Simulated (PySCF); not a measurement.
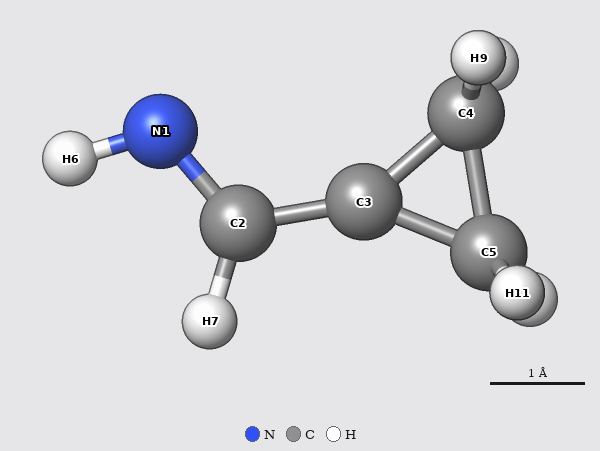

Figure 1. The input geometry (ball-and-stick view, seen on its broad side; atoms are numbered from 1 in the order of the input). Bond lengths as drawn: C–C 1.37 to 1.52 Å, C–H 1.08 to 1.10 Å, C–N 1.30 Å and H–N 1.02 Å.

**C4H6N: EPR calculation**

The run: EPR calculation of C4H6N, multiplicity 2. Method and program: UKS B3LYP, pcH-1 on C H N, non-relativistic, mean-field spin-orbit, GIAO (PySCF 2.14.0).

It belongs to a series of runs on one base structure; here: X = H replaced by CH=NH.

Log
```
UKS, coarse grid
  cycle   1  E = -210.64314483  |g| = 3.01e-01
  cycle   2  E = -210.59052017  |g| = 4.68e-01
  cycle   3  E = -210.68807365  |g| = 9.03e-02
  cycle   4  E = -210.69165280  |g| = 4.10e-02
  cycle   5  E = -210.69261260  |g| = 9.79e-03
  cycle   6  E = -210.69269371  |g| = 5.94e-03
  cycle   7  E = -210.69273036  |g| = 1.82e-03
  cycle   8  E = -210.69273507  |g| = 4.81e-04
UKS, final grid
  cycle   1  E = -210.69272973  |g| = 5.67e-04
  cycle   2  E = -210.69272960  |g| = 8.53e-04
  cycle   3  E = -210.69272993  |g| = 1.26e-04
  cycle   4  E = -210.69272994  |g| = 6.81e-05
  cycle   5  E = -210.69272995  |g| = 1.89e-05
E = -210.69272995 Eh   <S^2> = 0.7733 (exact 0.7500)
g shifts (ppm)      1          2          3
  rmc          -177       -177       -177
  gc             -4         29         35
  oz_so          -0        970       3055
  total        -181        823       2913
hyperfine (MHz)  atom isotope    a_iso     a_fc   dipolar eigenvalues
    0   14N      17.56      17.56    -24.02    -23.08     47.10
    1   13C     -47.58     -47.58    -25.10      9.01     16.09
    2   13C      65.32      65.32    -58.74    -54.05    112.79
    3   13C     -19.86     -19.86     -2.71     -0.04      2.75
    4   13C     -21.16     -21.16     -3.16      0.25      2.91
    5    1H     -35.17     -35.17    -29.47     -5.06     34.53
    6    1H       7.19       7.19     -5.43     -0.55      5.98
    7    1H      60.29      60.29     -3.25     -2.69      5.94
    8    1H      60.40      60.40     -3.25     -2.69      5.94
    9    1H      65.52      65.52     -3.20     -2.94      6.14
   10    1H      65.54      65.54     -3.19     -2.94      6.14
```

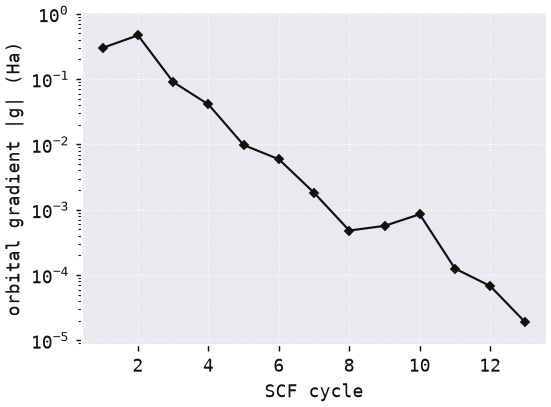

Figure 2. Convergence of the self-consistent field: orbital gradient |g| against the SCF cycle. All cycles printed in the log are drawn one after another.

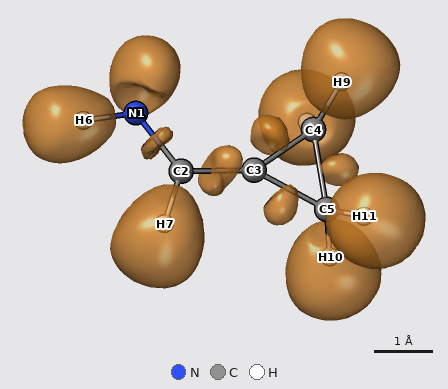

Figure 3. Isosurface of the electron localisation function at 0.85 (orange), seen at a tilt. Only the valence region is drawn (cores and ρ < 0.01 e/Å³ removed). Values along some short contacts: C–N (1.30 Å): the ELF peaks at about 0.90 between the atoms; a double or triple bond.

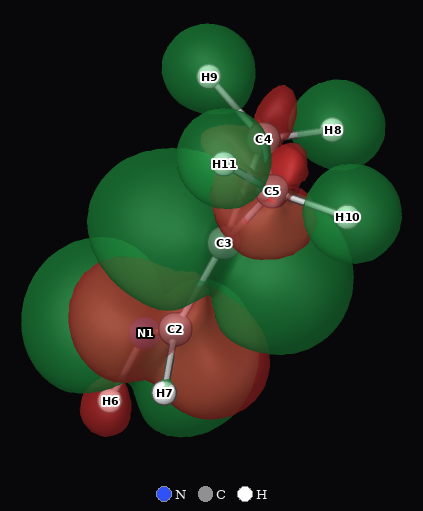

Figure 4. Isosurfaces of the spin density (α minus β) at +0.006 (green) and −0.006 e/Å³ (red), seen at an oblique angle. The unpaired spin (1 electron) lies mostly on C3 (about 0.4) and N1 (about 0.4), in electrons by Hirshfeld's partition.

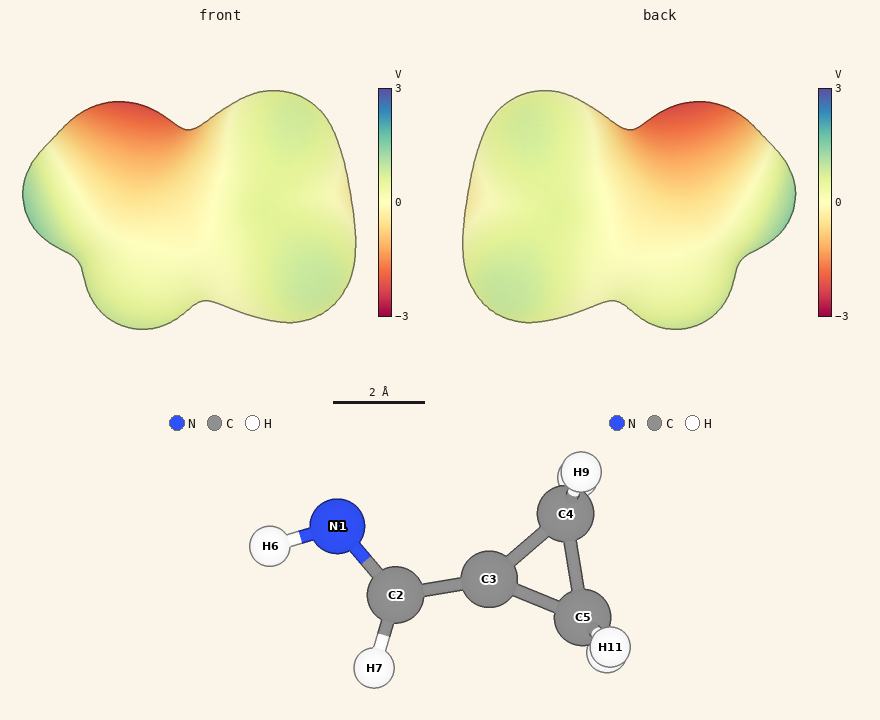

Figure 5. The electrostatic potential painted on the density surface at 0.002 e/bohr³, seen face on and from behind; the colour scale runs from red (negative) to blue (positive). The bare structure is drawn below in the same view. A positive charge is drawn to the negative regions and a negative charge to the positive ones.

The run was set up as follows.

Input file
```
{"job": {"kind": "epr", "basis": "pcH-1"}, "charge": 0, "multiplicity": 2}
N      2.246349     0.426012     0.271044
C      1.288458    -0.450793     0.325453
C     -0.002854    -0.098618     0.022505
C     -0.949181     0.926666    -0.388560
C     -1.395191    -0.499546    -0.114518
H      3.159255     0.050126     0.514219
H      1.446537    -1.501760     0.608778
H     -1.213895     1.703057     0.317212
H     -0.923073     1.278384    -1.411339
H     -1.971060    -0.704310     0.779674
H     -1.679921    -1.126548    -0.950433
```

The first line tells a small driver script what to run in PySCF; the rest is the geometry in Å.

Launched with:
```bash
OMP_NUM_THREADS=1 python <driver script> task.json out
```

Results in brief

| quantity | value |
| --- | --- |
| outcome | converged |
| total energy | −210.692730 hartree |
| ⟨S²⟩ | 0.773 |
| isotropic g | 2.0035 |
| hardware | 1 CPU thread, shared host |
| wall time | 25 s |
| peak memory | 0.63 GiB |

Hardware: one thread of Arm Neoverse V1. The machine was shared with other jobs.
